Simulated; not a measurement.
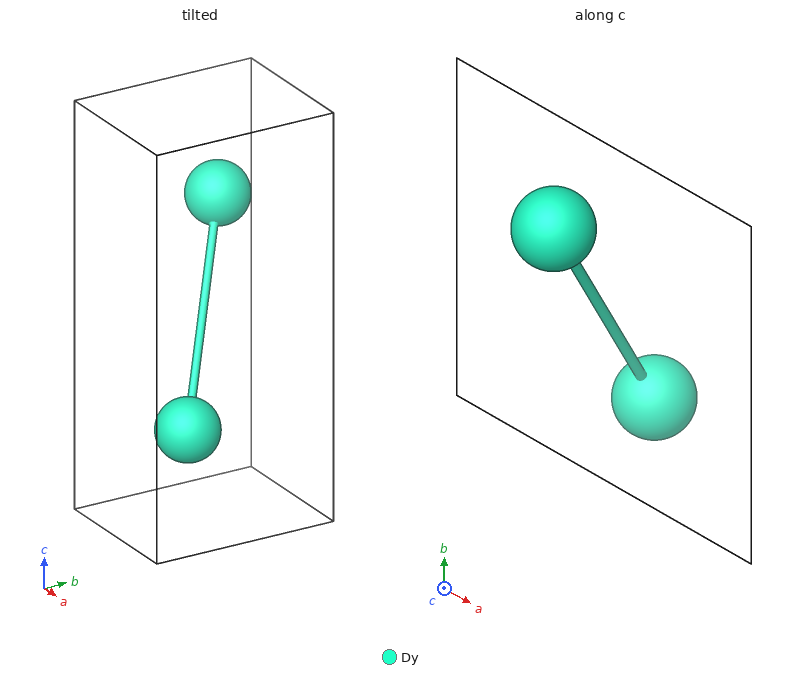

Crystal structure, ball-and-stick style, seen slightly off an axis and along the c axis. The frame is the unit cell; atoms at its boundary are shown with their periodic copies.

Cell constants: a = 3.65 Å, b = 3.63 Å, c = 5.77 Å, α = 90.00°, β = 90.00°, γ = 119.82°.

Question: How many atoms does the box hold, once sharing is allowed for?

Answer: 2 (dysprosium), counting shared atoms by their share.

Question: Describe the bonded network.

Answer: The bonds build a three-dimensional framework.

Question: Identify the parent structure behind the distortion.

Answer: Strictly the space group is Cmcm (No. 63, within 0.01 Å). It is a distorted form of a primitive hexagonal structure, space group P6_3/mmc (No. 194) within 0.25 Å: hexagonal close-packed (Mg type).

It goes back to the standard structure of this element. The cell was then strained or its atoms displaced on purpose. It was the input of a calculation with the program.

Cost: the PBE+U single point behind this (2 atoms in its input) took 13 s of wall time on 4 threads (processor not recorded). The program was a development build.
